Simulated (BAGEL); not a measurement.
**SiCl (SMILES [Si]Cl) at UHF/STO-3G (density fitting with cc-pvqz-jkfit)**

What is the vertical doublet–quartet gap of SiCl at UHF/STO-3G (density fitting with cc-pvqz-jkfit)? 

The calculation is run with BAGEL 1.2.2.

6 further runs of the same task are left out: 2 that didn't finish, 4 set aside as unsound or not needed.

## (1) Starting point

SiCl: 2 atoms, total charge 0, spin state doublet. As SMILES, `[Si]Cl`. The coordinates come from a PBE0-D4/def2-TZVP relaxation.

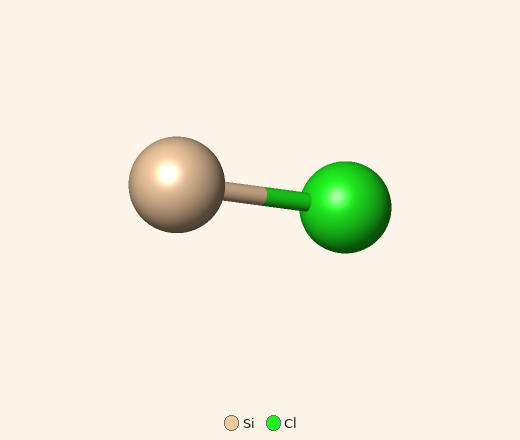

The structure, seen from a chosen angle (silicon light orange, chlorine green).

## (2) The energy at UHF/STO-3G (density fitting with cc-pvqz-jkfit)

calc.json

```json
{ "bagel": [

{
  "title": "molecule",
  "basis": "sto-3g",
  "df_basis": "cc-pvqz-jkfit",
  "angstrom": "true",
  "geometry": [
    { "atom": "Si", "xyz": [       0.881810,      -0.293660,       0.452120 ] },
    { "atom": "Cl", "xyz": [      -0.881810,       0.293660,      -0.452120 ] }
  ]
},

{ "title": "uhf", "nopen": 1 },

{ "title": "print", "file": "orbitals.molden", "orbitals": "true" }

]}
```

Run with:

```sh
$ BAGEL_NUM_THREADS=1 BAGEL calc.json > calc.out
```

The log of the run:

```text
* using 1 threads per process

  ===============================================================
  ===============================================================

  *** Geometry ***

  { "atom" : "Si", "xyz" : [      1.666379,     -0.554937,      0.854383 ] },
  { "atom" : "Cl", "xyz" : [     -1.666379,      0.554937,     -0.854383 ] },

  Number of auxiliary basis functions:      296

  Since a DF basis is specified, we compute 2- and 3-index integrals:
    o Being stored without compression. Storage requirement is 0.001 GB

  Number of basis functions:       18
  Number of electrons      :       31

    * METHOD: MOLECULE                             0.06

  *** Open-shell HF ***

  === Nuclear Repulsion ===
    60.9276139950

      * DIIS with orbital gradients will be used.

  === UHF iteration (sto-3g) ===
      0       -740.14436615          0.01813520           0.01
      1       -740.16329484          0.00170414           0.01
      2       -740.16353975          0.00048592           0.01
      3       -740.16359550          0.00015849           0.01
      4       -740.16360507          0.00001257           0.01
      5       -740.16360538          0.00000092           0.01
      6       -740.16360543          0.00000052           0.01
      7       -740.16360545          0.00000028           0.01
      8       -740.16360546          0.00000007           0.01
      9       -740.16360546          0.00000001           0.01
     10       -740.16360546          0.00000001           0.01
    * SCF iteration converged.

    * S^2 (UHF) is 0.7527

    * Permanent dipole moment:
           (   -1.044228,     0.347748,    -0.535394) a.u.

    * METHOD: UHF                                  0.17

    * METHOD: PRINT                                0.00

  ===============================================================
```

Wall time 1.9 s (1 thread of Intel Xeon 6975P-C (Granite Rapids), shared host); peak memory 0.14 GiB.

## (3) The quartet, same level

calc.json

```json
{ "bagel": [

{
  "title": "molecule",
  "basis": "sto-3g",
  "df_basis": "cc-pvqz-jkfit",
  "angstrom": true,
  "geometry": [
    { "atom": "Si", "xyz": [       0.881810,      -0.293660,       0.452120 ] },
    { "atom": "Cl", "xyz": [      -0.881810,       0.293660,      -0.452120 ] }
  ]
},

{ "title": "uhf", "nopen": 3 },

{ "title": "print", "file": "orbitals.molden", "orbitals": true }

]}
```

Run with:

```sh
$ BAGEL_NUM_THREADS=1 BAGEL calc.json > calc.out
```

The log of the run:

```text
* using 1 threads per process

  ===============================================================
  ===============================================================

  *** Geometry ***

  { "atom" : "Si", "xyz" : [      1.666379,     -0.554937,      0.854383 ] },
  { "atom" : "Cl", "xyz" : [     -1.666379,      0.554937,     -0.854383 ] },

  Number of auxiliary basis functions:      296

  Since a DF basis is specified, we compute 2- and 3-index integrals:
    o Being stored without compression. Storage requirement is 0.001 GB

  Number of basis functions:       18
  Number of electrons      :       31

    * METHOD: MOLECULE                             0.06

  *** Open-shell HF ***

  === Nuclear Repulsion ===
    60.9276139950

      * DIIS with orbital gradients will be used.

  === UHF iteration (sto-3g) ===
      0       -740.04785233          0.01182220           0.01
      1       -740.05878126          0.00467024           0.01
      2       -740.06138892          0.00262199           0.01
      3       -740.06283460          0.00049481           0.01
      4       -740.06298991          0.00016198           0.01
      5       -740.06301958          0.00002399           0.01
      6       -740.06302054          0.00000671           0.01
      7       -740.06302062          0.00000133           0.01
      8       -740.06302063          0.00000027           0.01
      9       -740.06302063          0.00000005           0.01
     10       -740.06302063          0.00000000           0.01
    * SCF iteration converged.

    * S^2 (UHF) is 3.7502

    * Permanent dipole moment:
           (   -1.306409,     0.435060,    -0.669819) a.u.

    * METHOD: UHF                                  0.15

    * METHOD: PRINT                                0.00

  ===============================================================
```

Wall time 2.3 s (1 thread of Intel Xeon 6975P-C (Granite Rapids), shared host); peak memory 0.14 GiB.

## (4) Outcome

Level: UHF/STO-3G (density fitting with cc-pvqz-jkfit).

```
                                        quantity          value
                           doublet: total energy  -740.16361 Eh
                          doublet: dipole moment         3.11 D
                                   doublet: ⟨S²⟩          0.753
                           quartet: total energy  -740.06302 Eh
                          quartet: dipole moment         3.89 D
                                   quartet: ⟨S²⟩          3.750
vertical energy of the quartet above the doublet       2.737 eV
```

In words: At this shape the quartet lies 2.74 eV (264 kJ/mol) above the doublet. In a minimal basis such a difference can be off by several eV, whatever the method.
